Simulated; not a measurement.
## Run report: SiC, geometry relaxation (part 1 of 3)

- system: SiC (slab, 8 atoms in the cell)
- method: DFT, r2SCAN, plane waves, PAW, no spin polarisation

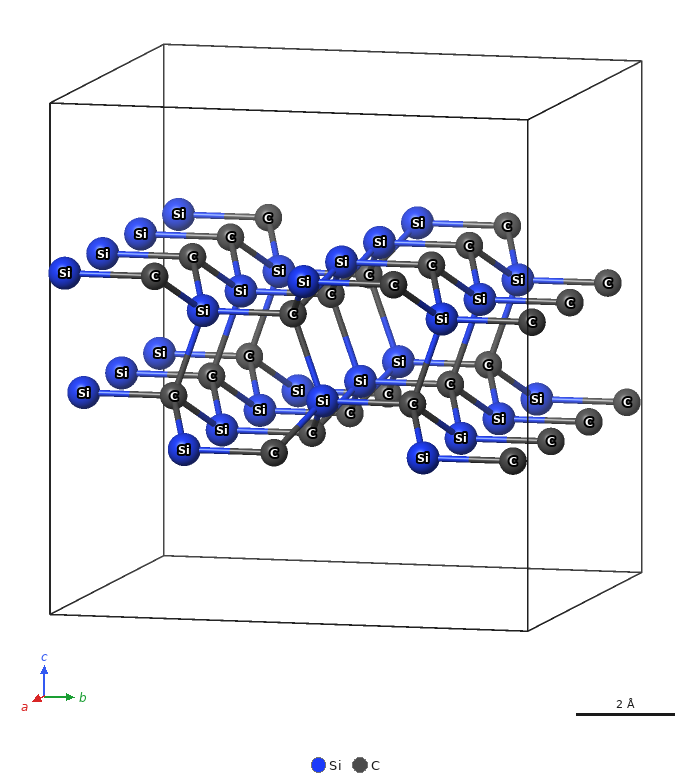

Fig. 1: The structure as given in the input (ball-and-stick view of the 3 × 2 repeat of the cell, with the vacuum cut short, seen slightly off an axis).

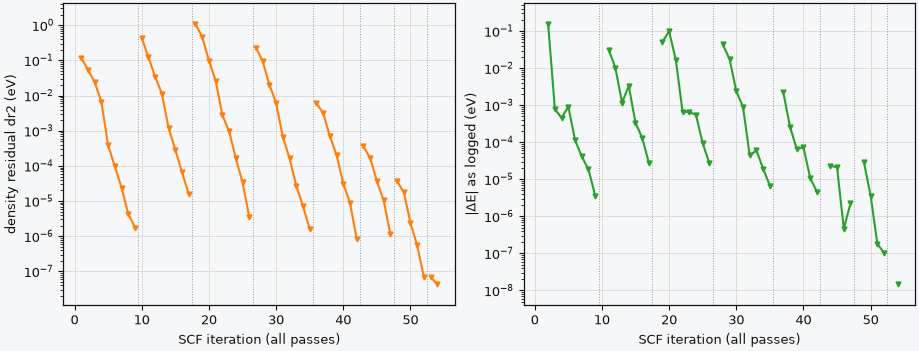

Fig. 2: Convergence of the self-consistent field: density residual dr2 and size of the energy change against the SCF iteration. Dotted lines part the SCF passes that the log prints in full.

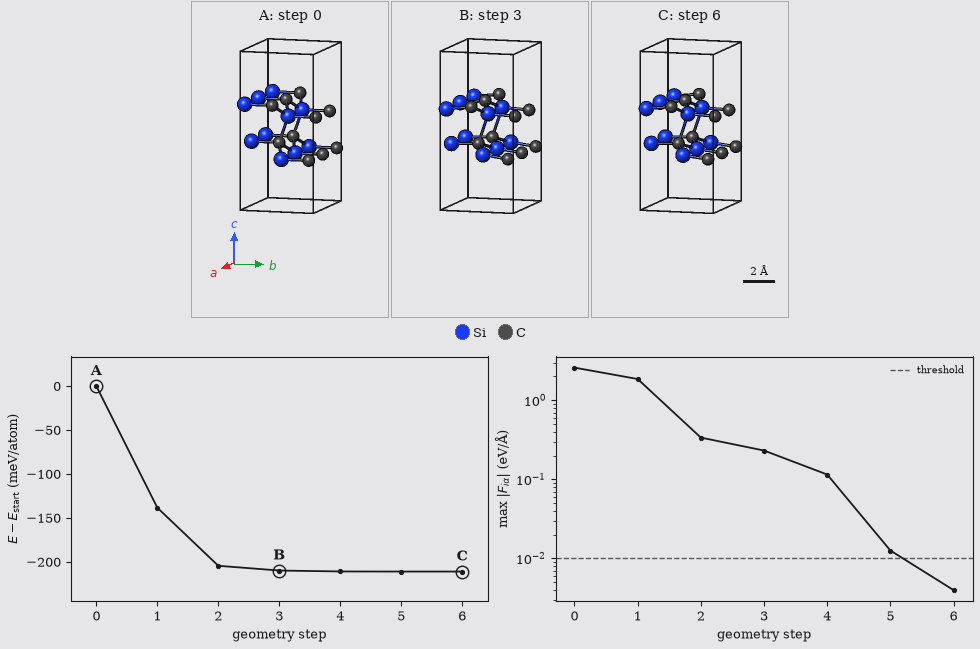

Fig. 3: Frames of the relaxation (ball-and-stick view of the 2 × 1 repeat of the cell, with the vacuum cut short, seen slightly off an axis) above the curves, on which the letters mark them (the first geometry is step 0 here and step 1 in the log).

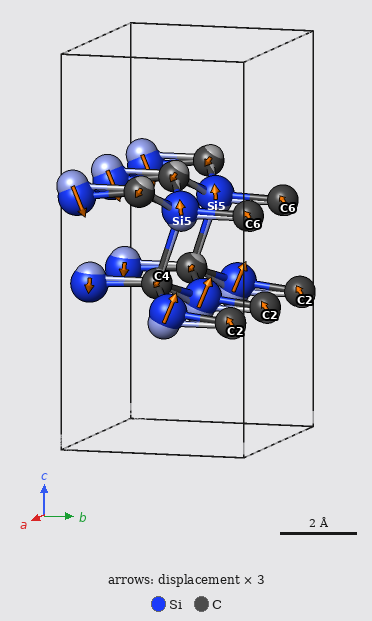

Fig. 4: Start (faint) and end (solid) with the displacements as orange arrows, magnified 3 times (ball-and-stick view of the 2 × 1 repeat of the cell, with the vacuum cut short, seen slightly off an axis). After 6 geometry steps the energy has fallen by 211 meV per atom. The largest force component goes from 2.6 to 0.004 eV/Å. The largest moves, 0.30 Å, are those of Si1 and Si7. By element the largest moves are Si 0.30 Å, C 0.10 Å. The lattice vectors keep their values. Distances before and after: C4–Si5 1.883 → 2.095 Å, Si1–C2 1.897 → 1.734 Å, C2–Si3 1.883 → 1.800 Å, C6–Si7 1.883 → 1.813 Å. Among the angles that change: Si1–C4–Si5 109.5° → 98.4°, C6–Si7–C8 109.4° → 117.9°, Si3–C2–Si3 109.5° → 117.3°. (Atoms are counted from 1 in the order of the input.)

These pictures come from the run below.

Input file
```yaml
crystal:
  lattice:
    - [3.0753709259, 0.0, 0.0]
    - [0.0, 5.0482949067, 0.0]
    - [0.0, 0.0, 19.5511]
  atoms:
    - { symbol: Si, position: [0.0, 0.562100858, 0.4091833076] }
    - { symbol: C, position: [0.0, 0.937899142, 0.4091833076] }
    - { symbol: Si, position: [0.5, 0.062100858, 0.4545916541] }
    - { symbol: C, position: [0.5, 0.437899142, 0.4545916541] }
    - { symbol: Si, position: [0.5, 0.562100858, 0.5454083459] }
    - { symbol: C, position: [0.5, 0.937899142, 0.5454083459] }
    - { symbol: Si, position: [0.0, 0.062100858, 0.5908166924] }
    - { symbol: C, position: [0.0, 0.437899142, 0.5908166924] }
kpoints:
  mp_grid: { grid: [8, 5, 1] }
scf:
  occupations: { method: tetrahedron_uncorrected }
  mixing: { algorithm: anderson, beta: 0.2 }
hamiltonian:
  xc: r2scan
  pseudopotentials: { kind: paw }
output:
  forces: true
  stress: true
  eigenvalues: true
relax:
  f_tol: 0.01
  max_steps: 40
efield:
  axis: 3
  amplitude: 0
  dipole_correction: true
```

Launch command:
```bash
dft run input.yaml --threads 3 --pin off --max-ram 8192MiB --backend cpu --events-out ev --progress --plain --runs-dir out
```

Output
```
Warning: relax: with tetrahedron occupations the Hellmann–Feynman forces and the energy need not agree along the walk (scf.occupations.method in the input reference, under Limitations); prefer a smearing scheme for the relaxation and re-run the relaxed geometry with tetrahedron occupations for the final energies/DOS
Warning: output.stress: scf.convergence.dr2_threshold = 1e-7 eV (the SCF's general default) is looser than the 8e-10 eV advised for a printed stress (1e-10 eV for each atom of the cell: 8). What an SCF threshold leaves in a stress goes as its square root, and in the free energy as the threshold itself, and one threshold admits the most on a small cell: of the crystals measured, under no hybrid functional and no lock of the moments, on runs that ended without the residual-converged pass, on stresses that held no estimate of that error, the worst erred by over 100 MPa in a component at 1e-7 eV an atom and by under 5 at 1e-10. Every solve of this run answers to scf.convergence.dr2_threshold, and the tensor of one is reported: a single SCF on the reported geometry and on this run's grids (its basis.xc_grid and basis.ecutrho_ratio typed), with scf.convergence.dr2_threshold at 8e-10 eV or tighter, prints it and tightens no other solve. Else set scf.convergence.dr2_threshold to 8e-10 eV or tighter. The threshold is an SCF's pass mark: one that does not reach it within its budget of iterations ends unconverged, or closes short of it on a stop that the run arms, and scf.convergence.dr2_threshold's page says what that costs each kind of run
band count auto-derived: 25 (N_el = 32.0; filled up to band 16; 24 by the electrons, moments and atoms)
Engine: dft, x86_64-unknown-linux-gnu
Pseudopotentials: kind: paw
Pseudopotential: Si, paw, valence charge 4, recommended cutoff 500 eV (meta_gga), Si.paw
Pseudopotential: C, paw, valence charge 4, recommended cutoff 500 eV (meta_gga), C.paw
Functional definition: r2SCAN
  parameter k0 = 0.174
  parameter k1 = 0.065
  parameter a1 = 4.9479
  exchange = r2scan_x(k0 = k0, k1 = k1, a1 = a1)
  correlation = r2scan_c
Crystal: 8 atoms, lattice volume = 303.538 Å³
Basis set: ecut = 500 eV, 7775 PW (Γ), exchange–correlation on 96×160×576 points (64 copies of the dense FFT grid, shifted against one another)
Bands: 25, of which v1, the nominal top of the filled ones, is band 16 counted from 1 (15 counted from 0)
Symmetry: 2 space group operations
k-points: 15 of 40 (time reversal used)
Non-local potential: Si, projectors of the file, l = 0: 2, l = 1: 2, l = 2: 2
Non-local potential: C, projectors of the file, l = 0: 2, l = 1: 2, l = 2: 1
PAW form: soft (Blöchl's): semilocal exchange-correlation on the pseudo side does not see the compensation charge
PAW frozen core: Si, regenerated for the run's functional (the file was generated under x = pbe(κ = 0.804, μ = 0.2195149727645171), c = pbe(β = 0.06672455060314922))
PAW frozen core: C, regenerated for the run's functional (the file was generated under x = pbe(κ = 0.804, μ = 0.2195149727645171), c = pbe(β = 0.06672455060314922))
PAW one-centre angular grid: Si, 302 points (default); XC on 160 Gauss nodes
PAW one-centre angular grid: C, 302 points (default); XC on 239 of its mesh's 2573 points in the sphere
Initial density: superposition of atomic densities (neutral atoms: chi_scale 0, normalization atom), corrected by the library's trained network
Initial wavefunctions: pseudopotential atomic-orbital guess
Functional: x = r2scan, c = r2scan; τ floored in thin density (d = 2e-4 eV/Å³)
SCF iter   1: F=—  HF=-3558.743127 eV  |F-HF|=—  |Δ(HF+E_count)|=         —  Δρ=5.78e-3  dr2=1.20e-1  dr2_τ=6.20e-1  ethr=1.77e-3  p=0.000 e·Å  D=2.42e-14 V/Å  ΔV_dip=-0.00 eV  dr2_dipole=7.69e-9  V_vac-E_F(+/−)=5.16/5.16 eV  ⟨swp⟩=9.3  Hψ=2647  notcnv=0
efield: sawtooth ramp at fractional position 0.9500 (placed from the atoms, in the widest stretch of the axis that holds none; the zero of the levels goes with the place), width 0.1000; the density the first Hamiltonian is built on has a dipole p = 0.000 e·Å; the dipole correction subtracts the counter field D = 2.42e-14 V/Å, which shifts the + side's vacuum level by -0.00 eV against the − side's; the planar-averaged density in the ramp window peaks in size at 1.2e-5 e/Å³
preconditioner: auto → Resta (q_TF=auto, 1.875 Å⁻¹)  ε∞=2.2  [insulator: Δε(μ)=0.406 eV  Ē_g=11.003 eV  n_scr=28 (ndim 8)  ℏωp=12.1 eV  f_vac=0.611  ε∞_Penn≈2.2  vacuum switching on, ρ_ref=8.8e-3 e/Å³]
SCF iter   2: F=—  HF=-3558.897016 eV  |F-HF|=—  |Δ(HF+E_count)|=   1.54e-1  Δρ=4.82e-3  dr2=5.45e-2  dr2_τ=6.48e-4  ethr=3.75e-4  p=-0.000 e·Å  D=-9.06e-6 V/Å  ΔV_dip=0.00 eV  dr2_dipole=1.08e-8  V_vac-E_F(+/−)=5.12/5.12 eV  ⟨swp⟩=2.9  Hψ=831  notcnv=0  defer=51  κ⁻¹=1.0e0(r=1)
SCF iter   3: F=—  HF=-3558.896225 eV  |F-HF|=—  |Δ(HF+E_count)|=   7.92e-4  Δρ=3.56e-3  dr2=2.40e-2  dr2_τ=3.30e-4  ethr=1.70e-4  p=0.000 e·Å  D=5.92e-6 V/Å  ΔV_dip=-0.00 eV  dr2_dipole=2.46e-9  V_vac-E_F(+/−)=5.09/5.09 eV  ⟨swp⟩=2.1  Hψ=401  notcnv=0  defer=51  κ⁻¹=1.4e-2(r=2)
SCF iter   4: F=—  HF=-3558.895773 eV  |F-HF|=—  |Δ(HF+E_count)|=   4.52e-4  Δρ=1.93e-3  dr2=6.64e-3  dr2_τ=1.39e-4  ethr=7.51e-5  p=0.000 e·Å  D=1.86e-7 V/Å  ΔV_dip=-0.00 eV  dr2_dipole=5.03e-11  V_vac-E_F(+/−)=5.07/5.07 eV  ⟨swp⟩=2.6  Hψ=462  notcnv=0  defer=51  κ⁻¹=5.7e-4(r=3)
SCF iter   5: F=—  HF=-3558.896689 eV  |F-HF|=—  |Δ(HF+E_count)|=   9.17e-4  Δρ=3.94e-4  dr2=3.81e-4  dr2_τ=8.69e-6  ethr=2.08e-5  p=0.000 e·Å  D=1.69e-6 V/Å  ΔV_dip=-0.00 eV  dr2_dipole=5.60e-10  V_vac-E_F(+/−)=5.09/5.09 eV  ⟨swp⟩=3.9  Hψ=649  notcnv=0  defer=51  κ⁻¹=2.6e-5(r=4)
SCF iter   6: F=—  HF=-3558.896804 eV  |F-HF|=—  |Δ(HF+E_count)|=   1.15e-4  Δρ=1.87e-4  dr2=9.63e-5  dr2_τ=1.20e-6  ethr=1.19e-6  p=-0.000 e·Å  D=-2.12e-6 V/Å  ΔV_dip=0.00 eV  dr2_dipole=4.41e-10  V_vac-E_F(+/−)=5.09/5.09 eV  ⟨swp⟩=4.1  Hψ=715  notcnv=0  defer=51  κ⁻¹=9.1e-6(r=5)
SCF iter   7: F=—  HF=-3558.896845 eV  |F-HF|=—  |Δ(HF+E_count)|=   4.13e-5  Δρ=9.12e-5  dr2=2.41e-5  dr2_τ=3.69e-7  ethr=3.01e-7  p=0.000 e·Å  D=1.34e-6 V/Å  ΔV_dip=-0.00 eV  dr2_dipole=2.64e-10  V_vac-E_F(+/−)=5.09/5.09 eV  ⟨swp⟩=3.3  Hψ=623  notcnv=0  defer=51  κ⁻¹=2.2e-6(r=6)
SCF iter   8: F=—  HF=-3558.896864 eV  |F-HF|=—  |Δ(HF+E_count)|=   1.86e-5  Δρ=3.89e-5  dr2=4.32e-6  dr2_τ=5.84e-8  ethr=7.55e-8  p=-0.000 e·Å  D=-9.21e-7 V/Å  ΔV_dip=0.00 eV  dr2_dipole=1.11e-10  V_vac-E_F(+/−)=5.09/5.09 eV  ⟨swp⟩=3.4  Hψ=655  notcnv=0  defer=51  κ⁻¹=4.0e-7(r=7)
SCF iter   9: F=-3558.896869 eV  HF=-3558.896868 eV  |F-HF|=1.70e-6  |Δ(HF+E_count)|=   3.59e-6  Δρ=2.43e-5  dr2=1.76e-6  dr2_τ=1.91e-8  ethr=7.81e-9  p=0.000 e·Å  D=4.42e-7 V/Å  ΔV_dip=-0.00 eV  dr2_dipole=2.43e-11  V_vac-E_F(+/−)=5.09/5.09 eV  ⟨swp⟩=5.0  Hψ=1384  notcnv=0
SCF 1 converged in 9 iterations: F = -3558.896869 eV  dr2 = 1.76e-6
  greatest PAW one-centre occupation: 0.667 electrons in one spin orbital (limit 2), on the C atom at site 5 (counted from 0), in its partial waves of l = 0
relax step   1: F+E_penalty+E_count = -3558.89686939 eV  Δ(F+E_penalty+E_count) = +0.000e0 eV  max|allowed force component| = 2.588e0 eV/Å  Δτ_max = 0.0000 Å  (9 SCF iters, dr2 threshold 2.50e-6 eV, accepted)
Initial density: handed on by an earlier stage of this run
Initial wavefunctions: those handed on with the density
iter 1 solved again at ethr=1.34e-3 eV; its pass at ethr=3.10e-3 eV (dr2=4.27e-1 eV) is discarded
```

Run time: the run behind this (8 atoms in its input) took 32 s of wall time on 3 threads of Intel Xeon 6975P-C (Granite Rapids), with a peak memory of 1.1 GiB. The host was shared, so the time is rough. The program was a development build.
